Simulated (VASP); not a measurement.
## Run report: Rh, geometry relaxation (part 1 of 2)

The run: geometry relaxation of Rh (Fm-3m, 1 atom in the cell). Method and program: Kohn-Sham DFT of a periodic cell, r2SCAN with rVV10, VASP PAW PBE potentials, recommended, no spin polarisation (VASP 6.6.1).

The structure was built on a prototype by a generator; it need not be a known phase. It belongs to a series of runs on one base structure; here: ladder = r2scan-rvv10.

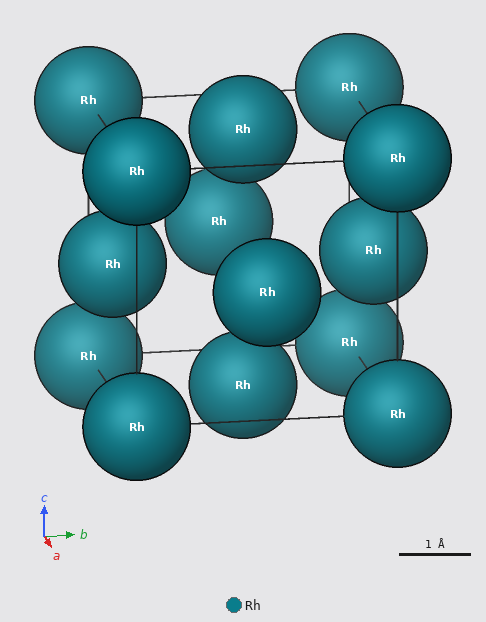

The starting structure (spheres-only view of the cell 4 times as large as that of the calculation, set on its symmetry axes, seen slightly off an axis).

INCAR:
```
SYSTEM = Rh
ALGO     = Normal         ! electronic algorithm
BPARAM   = 11.95        
CPARAM   = 0.0093       
EDIFF    = 1E-6           ! SCF threshold, eV
EDIFFG   = -0.005         ! ionic threshold
ENCUT    = 600            ! plane-wave cutoff, eV
IBRION   = 2              ! ionic algorithm
ISIF     = 3              ! what is computed and relaxed
ISMEAR   = 1              ! smearing method
IVDW_NL  = 2            
LASPH    = .TRUE.         ! aspherical terms in the spheres
LCHARG   = .FALSE.        ! write CHGCAR
LMIXTAU  = .TRUE.       
LREAL    = .FALSE.        ! projectors in reciprocal space
LUSE_VDW = .TRUE.       
LWAVE    = .FALSE.        ! write WAVECAR
METAGGA  = R2SCAN         ! meta-GGA
NELM     = 120            ! most SCF steps
NSW      = 40             ! ionic steps
PREC     = Accurate       ! precision mode
SIGMA    = 0.1            ! smearing width, eV
```

KPOINTS:
```
k-points
0
G
  18 18 18
  0 0 0
```

POSCAR:
```
Rh
1.0
    0.0000000000      1.8900000000      1.8900000000
    1.8900000000      0.0000000000      1.8900000000
    1.8900000000      1.8900000000      0.0000000000
Rh
1
Direct
    0.0000000000      0.0000000000      0.0000000000
```

Run on 1 thread of Intel Xeon (Sapphire Rapids), 64 GiB of memory available, shared host.

Command:
```bash
cat potpaw_PBE.64/Rh_pv/POTCAR > POTCAR
mpirun -np 1 vasp_std > vasp.out
```

OSZICAR:
```
N       E                     dE             d eps       ncg     rms          rms(c)
DAV:   1     0.109396234968E+03    0.10940E+03   -0.10306E+04  4290   0.167E+03
DAV:   2    -0.270316743255E+02   -0.13643E+03   -0.13077E+03  4377   0.421E+02
DAV:   3    -0.288344365239E+02   -0.18028E+01   -0.17883E+01  5069   0.543E+01
DAV:   4    -0.288458981965E+02   -0.11462E-01   -0.11459E-01  4871   0.443E+00
DAV:   5    -0.288461248928E+02   -0.22670E-03   -0.22669E-03  5364   0.513E-01    0.136E+01
DAV:   6    -0.235506381331E+02    0.52955E+01   -0.64455E+00  4539   0.392E+01    0.289E+00
DAV:   7    -0.238276351439E+02   -0.27700E+00   -0.51874E-01  4419   0.113E+01    0.242E+00
DAV:   8    -0.238333907545E+02   -0.57556E-02   -0.44194E-02  4677   0.300E+00    0.593E-01
DAV:   9    -0.238375284402E+02   -0.41377E-02   -0.20588E-02  4713   0.172E+00    0.167E-01
DAV:  10    -0.238374780831E+02    0.50357E-04   -0.32621E-03  4842   0.646E-01    0.135E-01
DAV:  11    -0.238376362865E+02   -0.15820E-03   -0.54794E-04  4938   0.351E-01    0.274E-02
DAV:  12    -0.238376326543E+02    0.36322E-05   -0.61570E-05  4839   0.880E-02    0.247E-02
DAV:  13    -0.238376270181E+02    0.56362E-05   -0.40576E-05  4911   0.976E-02    0.561E-03
DAV:  14    -0.238376362699E+02   -0.92518E-05   -0.71691E-06  4881   0.240E-02    0.147E-03
DAV:  15    -0.238376359036E+02    0.36627E-06   -0.14348E-07  2883   0.422E-03
   1 F= -.23837636E+02 E0= -.23837617E+02  d E =-.238376E+02
       N       E                     dE             d eps       ncg     rms          rms(c)
DAV:   1    -0.243572197403E+02   -0.51958E+00   -0.79412E+00  4560   0.478E+01    0.489E+00
DAV:   2    -0.238019397157E+02    0.55528E+00   -0.13293E+00  4527   0.173E+01    0.115E+00
DAV:   3    -0.238209030696E+02   -0.18963E-01   -0.18378E-02  4590   0.173E+00    0.818E-01
DAV:   4    -0.238202751872E+02    0.62788E-03   -0.14929E-02  4557   0.176E+00    0.390E-01
DAV:   5    -0.238277980814E+02   -0.75229E-02   -0.36011E-03  4533   0.916E-01    0.128E-01
DAV:   6    -0.238280441737E+02   -0.24609E-03   -0.61293E-04  4935   0.315E-01    0.506E-02
DAV:   7    -0.238282563369E+02   -0.21216E-03   -0.36710E-04  4563   0.272E-01    0.231E-02
DAV:   8    -0.238283003690E+02   -0.44032E-04   -0.47283E-05  4563   0.911E-02    0.346E-03
DAV:   9    -0.238283012272E+02   -0.85826E-06   -0.17027E-06  3646   0.184E-02
   2 F= -.23828301E+02 E0= -.23828237E+02  d E =0.933468E-02
       N       E                     dE             d eps       ncg     rms          rms(c)
DAV:   1    -0.241119850716E+02   -0.28368E+00   -0.41068E+00  4620   0.336E+01    0.390E+00
DAV:   2    -0.238272048540E+02    0.28478E+00   -0.66494E-01  4521   0.125E+01    0.588E-01
DAV:   3    -0.238353321932E+02   -0.81273E-02   -0.10999E-02  4611   0.138E+00    0.348E-01
DAV:   4    -0.238365401915E+02   -0.12080E-02   -0.72761E-03  4482   0.126E+00    0.297E-01
DAV:   5    -0.238390514465E+02   -0.25113E-02   -0.37140E-03  4740   0.933E-01    0.381E-02
DAV:   6    -0.238390119241E+02    0.39522E-04   -0.37797E-04  4797   0.268E-01    0.368E-02
DAV:   7    -0.238391285185E+02   -0.11659E-03   -0.62569E-05  4695   0.109E-01    0.241E-02
DAV:   8    -0.238391384436E+02   -0.99252E-05   -0.10878E-05  4881   0.450E-02    0.281E-03
DAV:   9    -0.238391387035E+02   -0.25990E-06   -0.14182E-06  3177   0.178E-02
   3 F= -.23839139E+02 E0= -.23839108E+02  d E =-.150280E-02
```

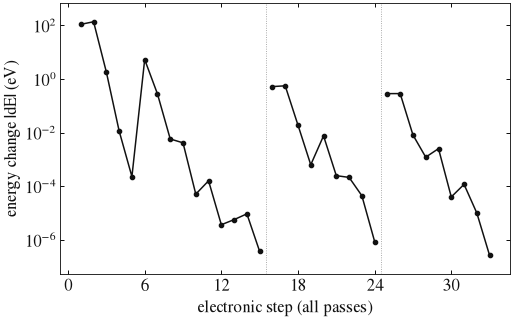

Convergence of the self-consistent field: energy change |dE| against the electronic step. Each stretch between dotted lines is the SCF of one geometry step of a relaxation. The 3 ionic steps take 9 to 15 electronic steps each. The density is held fixed in the first few steps, and dE rises again when its update begins.

Parts of OUTCAR:
```
SYSTEM = Rh
   BPARAM = 11.95
   EDIFF = 1E-6
   EDIFFG = -0.005
   ENCUT = 600
   IBRION = 2
   ISIF = 3
   ISMEAR = 1
   IVDW_NL = 2
   LASPH = .TRUE.
   LREAL = .FALSE.
   METAGGA = R2SCAN
   NELM = 120
   NSW = 40
   PREC = Accurate

 ion  position               nearest neighbor table
   1  0.000  0.000  0.000-

  LATTYP: Found a face centered cubic cell.
 ALAT       =     3.7800000000

  Lattice vectors:

 A1 = (   0.0000000000,   1.8900000000,   1.8900000000)
 A2 = (   1.8900000000,   0.0000000000,   1.8900000000)
 A3 = (   1.8900000000,   1.8900000000,   0.0000000000)

Analysis of symmetry for initial positions (statically):
=====================================================================
 Subroutine PRICEL returns:
 Original cell was already a primitive cell.

 Routine SETGRP: Setting up the symmetry group for a
 face centered cubic supercell.

 Subroutine GETGRP returns: Found 48 space group operations
 (whereof 48 operations were pure point group operations)
 out of a pool of 48 trial point group operations.

The static configuration has the point symmetry O_h .

Analysis of symmetry for dynamics (positions and initial velocities):
=====================================================================
 Subroutine PRICEL returns:
 Original cell was already a primitive cell.

 Routine SETGRP: Setting up the symmetry group for a
 face centered cubic supercell.

 Subroutine GETGRP returns: Found 48 space group operations
 (whereof 48 operations were pure point group operations)
 out of a pool of 48 trial point group operations.

The dynamic configuration has the point symmetry O_h .

 Subroutine INISYM returns: Found 48 space group operations
 (whereof 48 operations are pure point group operations),
 and found     1 'primitive' translations

----------------------------------------------------------------------------------------

                                     Primitive cell

  volume of cell :      13.5025

  direct lattice vectors                    reciprocal lattice vectors
     0.000000000  1.890000000  1.890000000    -0.264550265  0.264550265  0.264550265
     1.890000000  0.000000000  1.890000000     0.264550265 -0.264550265  0.264550265
     1.890000000  1.890000000  0.000000000     0.264550265  0.264550265 -0.264550265

  length of vectors
     2.672863633  2.672863633  2.672863633     0.458214499  0.458214499  0.458214499

  position of ions in fractional coordinates (direct lattice)
     0.000000000  0.000000000  0.000000000

  ion indices of the primitive-cell ions
   primitive index   ion index
                 1           1

----------------------------------------------------------------------------------------

 KPOINTS: k-points

Automatic generation of k-mesh.
 Grid dimensions read from file:
 generate k-points for:   18   18   18

 Generating k-lattice:

  Cartesian coordinates                     Fractional coordinates (reciprocal lattice)
    -0.014697237  0.014697237  0.014697237     0.055555556  0.000000000  0.000000000
     0.014697237 -0.014697237  0.014697237     0.000000000  0.055555556  0.000000000
     0.014697237  0.014697237 -0.014697237     0.000000000  0.000000000  0.055555556

  Length of vectors
     0.025456361  0.025456361  0.025456361

  Shift w.r.t. Gamma in fractional coordinates (k-lattice)
     0.000000000  0.000000000  0.000000000

 Subroutine IBZKPT returns following result:
 ===========================================

 Found    195 irreducible k-points:

 Following reciprocal coordinates:
            Coordinates               Weight
  0.000000  0.000000  0.000000      1.000000
  0.055556  0.000000  0.000000      8.000000
  0.111111  0.000000  0.000000      8.000000
  0.166667  0.000000  0.000000      8.000000
  0.222222  0.000000  0.000000      8.000000
  0.277778  0.000000  0.000000      8.000000
  0.333333  0.000000  0.000000      8.000000
  0.388889  0.000000  0.000000      8.000000
  0.444444  0.000000  0.000000      8.000000
  0.500000  0.000000  0.000000      4.000000
  0.055556  0.055556  0.000000      6.000000
  0.111111  0.055556  0.000000     24.000000
  0.166667  0.055556  0.000000     24.000000
  0.222222  0.055556  0.000000     24.000000
  0.277778  0.055556  0.000000     24.000000
  0.333333  0.055556  0.000000     24.000000
  0.388889  0.055556  0.000000     24.000000
  0.444444  0.055556  0.000000     24.000000
  0.500000  0.055556  0.000000     24.000000
 -0.444444  0.055556  0.000000     24.000000
 -0.388889  0.055556  0.000000     24.000000
 -0.333333  0.055556  0.000000     24.000000
 -0.277778  0.055556  0.000000     24.000000
 -0.222222  0.055556  0.000000     24.000000
 [... further k-points ...]
   k-points           NKPTS =    195   k-points in BZ     NKDIM =    195   number of bands    NBANDS=     11
   number of dos      NEDOS =    301   number of ions     NIONS =      1
   total plane-waves  NPLWV =  13824
   dimension x,y,z NGX =    24 NGY =   24 NGZ =   24
   dimension x,y,z NGXF=    48 NGYF=   48 NGZF=   48
   ions per type =               1
   NGX,Y,Z   is equivalent  to a cutoff of  14.93, 14.93, 14.93 a.u.
   NGXF,Y,Z  is equivalent  to a cutoff of  29.85, 29.85, 29.85 a.u.
 SYSTEM =  Rh
   PREC   = accura    normal or accurate (medium, high low for compatibility)
   ISTART =      0    job   : 0-new  1-cont  2-samecut
   ICHARG =      2    charge: 1-file 2-atom 10-const
   ISPIN  =      1    spin polarized calculation?
   LNONCOLLINEAR =      F non collinear calculations
   LSORBIT =      F    spin-orbit coupling
   LASPH  =      T    aspherical Exc in radial PAW
   ENCUT  =  600.0 eV  44.10 Ry    6.64 a.u.   5.34  5.34  5.34*2*pi/ulx,y,z
   NELM   =    120;   NELMIN=  2; NELMDL= -5     # of ELM steps
   EDIFF  = 0.1E-05   stopping-criterion for ELM
   LREAL  =      F    real-space projection
   EDIFFG = -.5E-02   stopping-criterion for IOM
   NSW    =     40    number of steps for IOM
   IBRION =      2    ionic relax: 0-MD 1-quasi-New 2-CG
   NFREE  =      1    steps in history (QN), initial steepest desc. (CG)
   ISIF   =      3    stress and relaxation
   ISYM   =      2    0-nonsym 1-usesym 2-fastsym
   POTIM  = 0.5000    time-step for ionic-motion
   TEBEG  =    0.0;   TEEND  =   0.0 temperature during run
   PSTRESS=    0.0 pullay stress
   NELECT =      15.0000    total number of electrons
   NUPDOWN=      -1.0000    fix difference up-down
   EMIN   =  10.00;   EMAX   =-10.00  energy-range for DOS
   EFERMI =   0.00;   METHOD = LEGACY
   ISMEAR =     1;   SIGMA  =   0.10  broadening in eV -4-tet -1-fermi 0-gaus
   EFERMI_NEDOS =   21; number of points for ismear=-14 and -15
   IALGO  =     38    algorithm
   IMIX   =      4    mixing-type and parameters
     AMIX     =   0.40;   BMIX     =  1.00
     AMIX_MAG =   1.60;   BMIX_MAG =  1.00
  volume/ion in A,a.u.               =      13.50        91.12
  Fermi-wavevector in a.u.,A,eV,Ry     =   1.695509  3.204048 39.113361  2.874751
  Thomas-Fermi vector in A             =   2.776540
   LORBIT       =      0    0 simple, 1 ext, 2 COOP (PROOUT), +10 PAW based schemes
   METAGGA = R2SCAN    functional components
   LHFCALC =     F    Hartree Fock is set to
   AEXX    =    0.0000 exact exchange contribution
   IVDW_NL    =     2    kernel type
   BPARAM     =11.9500
   IVDW    =     0    specifies the selected vdW correction
   LEPSILON=     F    determine dielectric tensor
```

The VASP run behind this took 3.4 min on one MPI rank of Intel Xeon Platinum 8488C (Sapphire Rapids). The machine was shared with other jobs, which can slow a run.
